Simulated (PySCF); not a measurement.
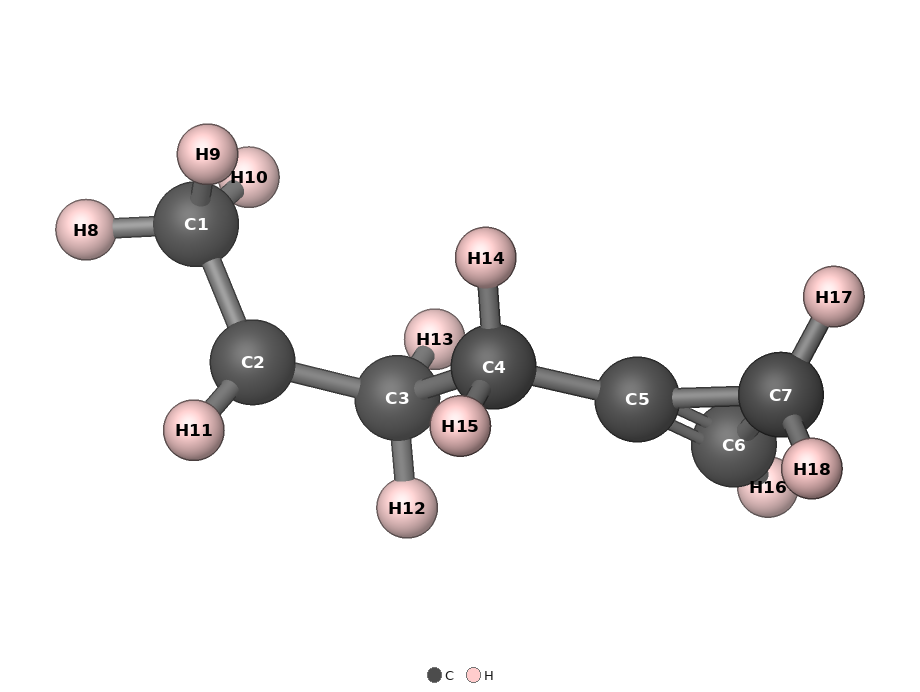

The species is neutral and a spin doublet. The geometry was computed by an optimisation with GFN2-xTB. No frequency run is at hand to confirm it as a minimum. Method: UKS B3LYP, pcH-1 on C H, non-relativistic (PySCF 2.14.0). Fermi-contact and spin-dipolar terms alone, no spin-orbit part.

Question. Which nucleus has the largest dipolar (anisotropic) hyperfine coupling?

Answer. 13C at C2: principal values −80.8, −80.0, 160.8 MHz.

List the isotropic and dipolar parts for the nuclei with the largest dipolar parts, one of each equivalent set.

```csv
atom,isotope,a_iso (MHz),dipolar part (MHz)
C2,13C,103.3,"−80.8, −80.0, 160.8"
H11,1H,−60.1,"−38.2, −0.5, 38.8"
C4,13C,87.3,"−6.1, −5.9, 12.0"
H12,1H,50.2,"−5.2, −4.4, 9.6"
H8,1H,57.1,"−4.8, −4.7, 9.5"
H13,1H,18.7,"−5.0, −4.1, 9.1"
H10,1H,22.0,"−4.8, −4.1, 8.9"
H9,1H,153.4,"−5.3, −3.0, 8.3"
```

Cost: the PySCF run behind this (18 atoms in its input) took 1.7 min (wall time) on one thread of Arm Neoverse N1, with a peak memory of 0.97 GiB. The host was shared with other jobs.
